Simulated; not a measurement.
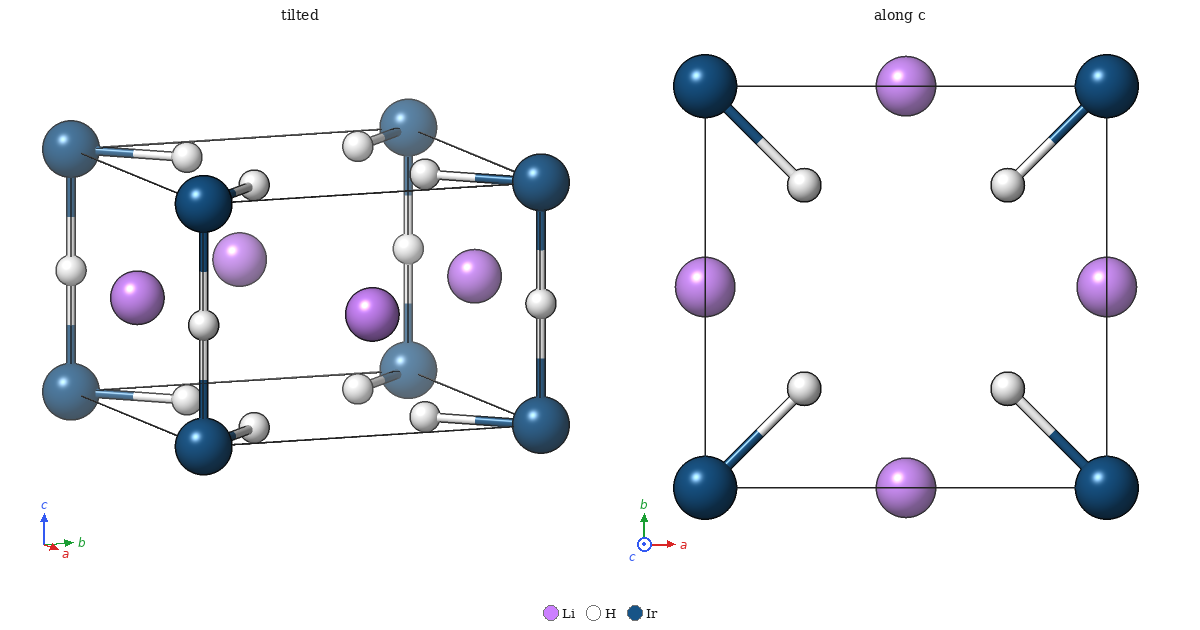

Ball-and-stick drawing of the structure, looking slightly off an axis and along the c axis. The wireframe shows the conventional unit cell.

Li$_{2}$H$_{5}$Ir, space group P4/mmm (No. 123), a = 4.812 Å, b = 4.812 Å, c = 3.264 Å, α = 90.00°, β = 90.00°, γ = 90.00°. Origin of the cell: a structure type filled with these elements by a generator (whether the compound takes this form wasn't checked). Earlier steps of the study, as a rule a relaxation of our own, may have changed the cell and positions, so they can lie some per cent off the listed ones. A calculation with the program used it as input.

This one geometry was computed with an electronic-structure code (DFT, plane waves, PAW) at three levels of theory: PBE with spin-orbit coupling, LDA and PBE.

Q: Which level gives the highest pressure at this volume, and what does that say about its equilibrium volume?

A: Highest: PBE with spin-orbit coupling (0.1 GPa) and PBE (0.0 GPa), which points to the largest equilibrium volume. Lowest, with the smallest volume: LDA (-3.2 GPa). Levels within 0.5 GPa of each other can't be told apart.

Q: How does the band gap change with the level of theory?

A: LDA: a metal; PBE: a metal; PBE with spin-orbit coupling: a gap of 0.05 eV, indirect.

Q: Collect the results in a table.

A:
| level | cutoff (eV) | k-mesh of the run's cell | gap (eV) | pressure (GPa) |
| --- | --- | --- | --- | --- |
| PBE with spin-orbit coupling | 420 | 8×8×12 | 0.05 | 0.1 |
| LDA | 420 | 8×8×12 | metal | -3.2 |
| PBE | 420 | 8×8×12 | metal | 0.0 |

Gaps are taken on the k-mesh, the band path or extra points of each run.

Wall time of the runs with 8 atoms in the input: LDA single point, 30 s; PBE single point, 31 s; PBE single point with spin-orbit coupling, 40 s. They ran on 4 threads of Arm Neoverse V1. Launch command: `dft run input.yaml --threads 4 --pin off --max-ram 8192MiB --backend cpu --events-out ev --progress --plain --runs-dir out`. Each time covers all that its run computed. The hosts were shared with other jobs. The program was a development build.
